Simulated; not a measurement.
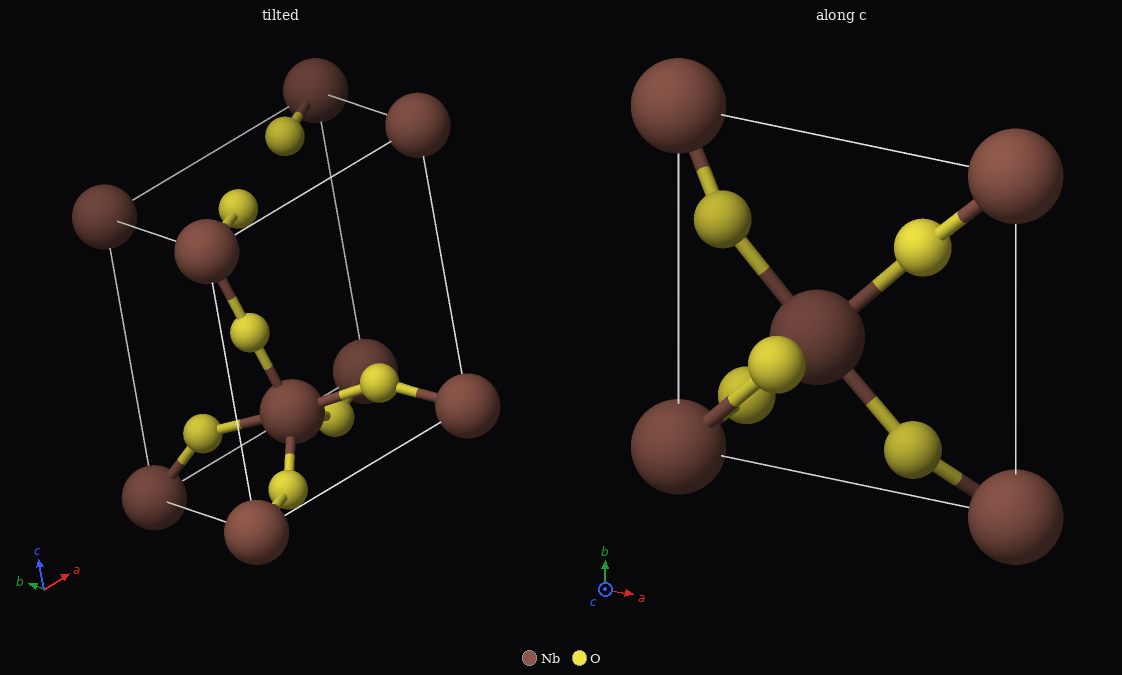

Ball-and-stick model, viewed slightly off an axis and along the c axis. Thin lines show the unit cell, with boundary atoms drawn in all their periodic places.

Nb2O5, a = 5.10 Å, b = 5.10 Å, c = 5.84 Å, α = 64.87°, β = 66.25°, γ = 89.91°.

All computed values are from DFT PBE, scalar-relativistic, plane waves, PAW. Settings: plane-wave cutoff 420 eV, k-grid 6×6×6, Gaussian smearing of 0.02 eV, no spin polarisation.

Is the electronic structure metallic or gapped?

Answer. A semiconductor at this level, with a gap of 2.37 eV on the k-mesh (the true edges may lie between mesh points, so the gap can be somewhat smaller).

The structure was taken from a structure type filled with these elements by a generator (whether the compound takes this form wasn't checked). Earlier steps of the study may have refined or changed the cell and positions. It went into a calculation with the program.

The run behind this (7 atoms in its input, 2 SCF iterations) took 44 s of wall time on one thread of Arm Neoverse V1, with a peak memory of 0.54 GiB. The host was shared, so the time is rough. The program was a development build.
